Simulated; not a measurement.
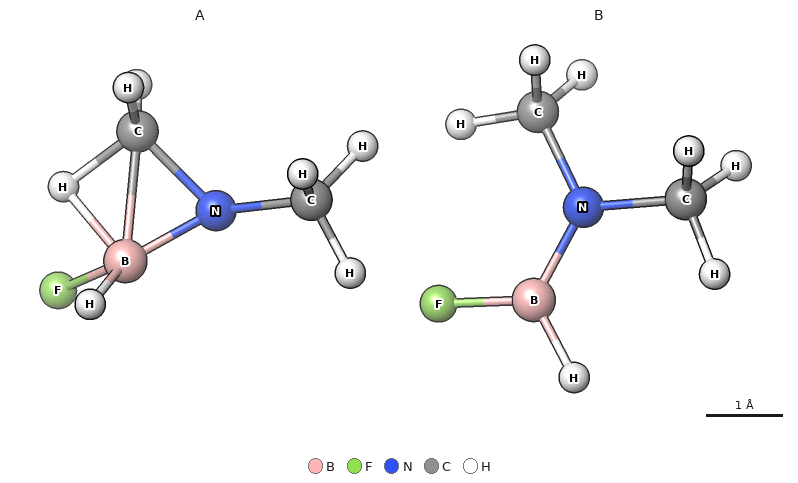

Two geometries of C₂H₇BFN (started from a transition state, displaced along its imaginary mode), drawn at one scale. One is the start of a relaxation, the other its converged end. A ball-and-stick model, seen at a tilt.

Theory: RKS PBE0-D4/def2-TZVP. Set-up: force threshold 0.005 eV/Å; at most 200 steps.

### Which one is relaxed?

Structure B is the relaxed one. The energy falls by 315.5 kJ/mol in 17 geometry steps. The largest force component goes from 2.8 to 0.0012 eV/Å. The largest move after the best rigid fit is that of an H atom, 1.64 Å. Largest moves by element: H 1.64 Å, F 0.77 Å, B 0.53 Å, N 0.50 Å, C 0.33 Å. Some distances before and after: B–H 1.416 → 2.585 Å, B–C 1.726 → 2.495 Å, C–H 1.295 → 1.089 Å, B–F 1.530 → 1.341 Å. Bonds break, among them: B–H (1.42 → 2.59 Å). Bond angles that change, for instance: B–N–C 74.5° → 123.3°, H–C–H 92.0° → 108.7°, B–N–C 137.1° → 122.2°.

Run time: a run of the PBE0-D4/def2-TZVP calculation behind this (12 atoms in its input) took 44 s of wall time on 4 threads of Arm Neoverse V2. Command: `dft run in.yaml --threads 4 --pin off --events-out ev --progress --plain --max-ram 9574MiB`. The host was shared, so the time is rough. The program was a development build.
